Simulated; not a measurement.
## C4H4CuF3N2: a changed input and its effect

System: C4H4CuF3N2.
Method of run A: RKS PBE0-D4/def2-TZVP.

The geometry comes from this level: PBE-D4/def2-SVP. Text and figures count atoms from 1; the logs count them from 0 in places.

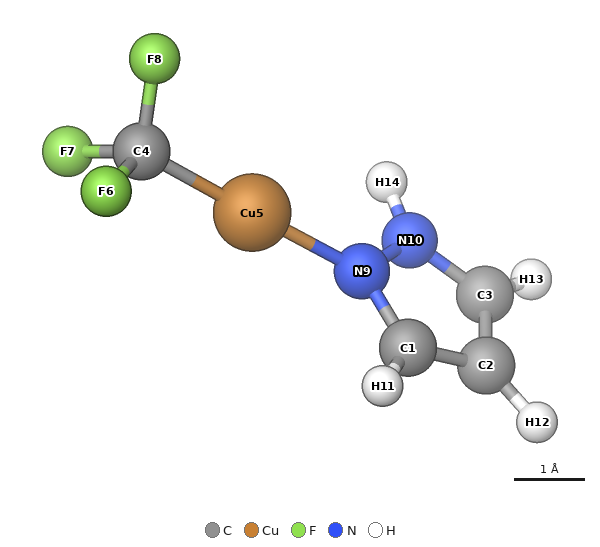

Figure 1. The structure (ball-and-stick view, seen at a tilt; atoms are numbered from 1 in the order of the input). Sticks mark near contacts.

## Input file, run A
```yaml
crystal:
  periodic: [false, false, false]
  atoms:
    - {symbol: C, position_ang: [-0.952006, -0.576687, 1.309892]}
    - {symbol: C, position_ang: [-0.552204, -0.340477, 2.642890]}
    - {symbol: C, position_ang: [0.639148, 0.376431, 2.540081]}
    - {symbol: C, position_ang: [-0.008502, 0.005430, -3.392021]}
    - {symbol: Cu, position_ang: [-0.053780, -0.028161, -1.462403]}
    - {symbol: F, position_ang: [-1.110992, -0.575512, -3.980673]}
    - {symbol: F, position_ang: [1.071514, -0.655430, -3.937480]}
    - {symbol: F, position_ang: [0.048999, 1.274871, -3.927178]}
    - {symbol: N, position_ang: [-0.065660, -0.041032, 0.447329]}
    - {symbol: N, position_ang: [0.887810, 0.530024, 1.213724]}
    - {symbol: H, position_ang: [-1.831908, -1.104630, 0.925477]}
    - {symbol: H, position_ang: [-1.061314, -0.649547, 3.560599]}
    - {symbol: H, position_ang: [1.316863, 0.781703, 3.298957]}
    - {symbol: H, position_ang: [1.672013, 1.003048, 0.760806]}
basis:
  gaussian: {orbitals: def2-TZVP, initial_orbitals: start.molden}
hamiltonian: {xc: pbe0, dispersion: d4}
scf: {omitted_lower_state_checks: [starts]}
output: {orbitals: {seedname: orbitals}}
```

Command:
```bash
dft run in.yaml --threads 4 --pin off --events-out ev --progress --plain --max-ram 4787MiB
```

Hardware: 4 threads of Arm Neoverse V2, 23 GiB of memory available, shared host.

## Output (run A)
```
Functional definition: PBE0
  parameter a = 0.25
  parameter kappa = 0.804
  parameter beta = 0.06672455060314922
  exchange = (1 - a)*pbe_x(kappa = kappa, mu = beta*pi^2/3) + a*exact_x
  correlation = pbe_c(beta = beta)
these checks for a lower state are left out or cut short: starts
2216 factors; their error is unknown
mean field evaluation 1: about -59959.8882 eV, gradient 2.6e2 eV
mean field evaluation 2: about -59968.1470 eV, gradient 9.2e0 eV
mean field evaluation 4: about -59968.4742 eV, gradient 7.9e-3 eV
mean field evaluation 8: about -59968.5517 eV, gradient 1.1e-5 eV
mean field -59968.55171379 eV, -2203.8036273375 hartree, gradient 1.1e-5 eV, S^2 0.000000; 0 other end points of the search recorded, 0 dependent functions left out
reference -59968.55175927 eV, -2203.8036290090 hartree; 49, 49 occupied and 299, 299 virtual orbitals, 2216 factors
Total energy: -59968.85774330 eV, -2203.8148737146 hartree
Checks for a lower state left out: starts
```

The input of run B differs as follows (lines with − go, lines with + come):
```diff
-hamiltonian: {xc: pbe0, dispersion: d4}
+hamiltonian: {xc: {name: wB97M-V}}
```

What does this change do to the results?

The total energies belong to different models, so their difference says nothing on which is more stable or more accurate. The HOMO goes from −6.26 to −8.64 eV. The LUMO goes from −1.34 to 0.78 eV. On the same kind of shared host run B took about 2.1 times as long.

## Output (run B)
```
Functional definition: wB97M-V
  parameter omega = 0.3/bohr
  parameter cx = 0.15
  parameter cx01 = 1.007
  parameter cx10 = 0.259
  parameter css00 = 0.443
  parameter css04 = -1.437
  parameter css10 = -4.535
  parameter css20 = -3.390
  parameter css43 = 4.278
  parameter cos00 = 1.000
  parameter cos10 = 1.358
  parameter cos20 = 2.924
  parameter cos21 = -8.812
  parameter cos60 = -1.390
  parameter cos61 = 9.142
  parameter b = 6.0
  parameter c = 0.01
  gx(w, u) = 1 - cx + cx01*u + cx10*w
  gss(w, u) = css00 + css04*u^4 + css10*w + css20*w^2 + css43*w^4*u^3
  gos(w, u) = cos00 + cos10*w + (cos20 + cos21*u)*w^2 + (cos60 + cos61*u)*w^6
  exchange = spin_sum(e_x_unif_sr(omega)*gx(b97_w, b97_u_x)) + cx*exact_x_sr(omega) + exact_x_lr(omega)
  correlation = spin_sum(e_c_pw_mod_same_spin*gss(b97_w, b97_u_same))
      + integral(e_c_pw_mod_opposite_spin*gos(b97_w_opposite, b97_u_opposite)) + vv10(b, c)
these checks for a lower state are left out or cut short: starts
2205 factors; their error is unknown
457 factors; integrals over basis functions are off by at most 1.5e-5 eV
mean field evaluation 1: about -59984.3907 eV, gradient 1.6e1 eV
mean field evaluation 2: about -59984.5062 eV, gradient 1.9e-1 eV
mean field evaluation 4: about -59984.5351 eV, gradient 1.3e-3 eV
mean field -59984.53506673 eV, -2204.3910047243 hartree, gradient 9.7e-6 eV, S^2 0.000000; 0 other end points of the search recorded, 0 dependent functions left out
reference -59984.53513866 eV, -2204.3910073677 hartree; 49, 49 occupied and 299, 299 virtual orbitals, 2205 factors
Total energy: -59984.53513866 eV, -2204.3910073677 hartree
Checks for a lower state left out: starts
```

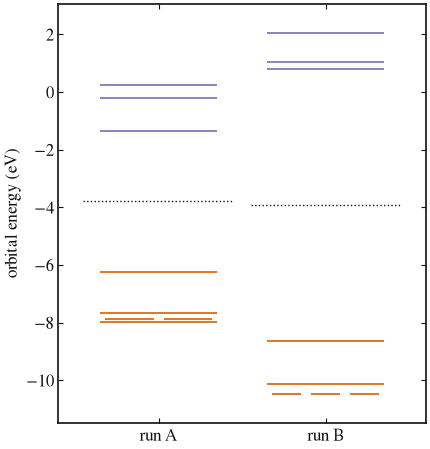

Figure 2. The five highest filled and three lowest empty orbital energies of the two runs; the dotted lines part filled from empty levels. The HOMO–LUMO gap is 4.92 eV in run A and 9.42 eV in run B.

## The two runs side by side

| quantity | run A | run B |
| --- | --- | --- |
| outcome | converged | converged |
| total energy (hartree) | −2203.814874 | −2204.391007 |
| HOMO (eV) | −6.26 | −8.64 |
| LUMO (eV) | −1.34 | 0.78 |
| basis functions | 348 | 348 |
| wall time (shared host) | 10 s | 22 s |
